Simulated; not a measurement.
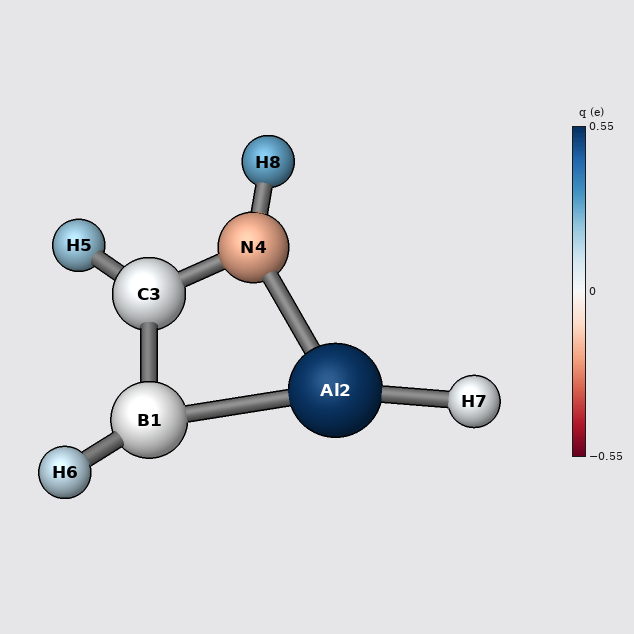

Atoms are coloured by their Mulliken charges. The species has charge +1 and is a spin singlet. The computed structure is the end point of a PBE0-D4/def2-TZVP optimisation. No frequency run is at hand to confirm it as a minimum. Level of theory: RKS PBE0-D4/def2-TZVP.

Which atom carries the highest charge (most positive or least negative)?

Al2 (0.53 e).

And the lowest?

N4 (−0.20 e).

Give the Mulliken charges atom by atom.

```tsv
atom	value (e)
B1	0.00
Al2	0.53
C3	0.02
N4	−0.20
H5	0.20
H6	0.14
H7	0.03
H8	0.28
```

Mulliken values depend strongly on the basis set and can even reverse the polarity of a bond.

The PBE0-D4/def2-TZVP run behind this (8 atoms in its input) took 35 s on 2 threads of Arm Neoverse V2. The host was shared with other jobs. The program was a development build.
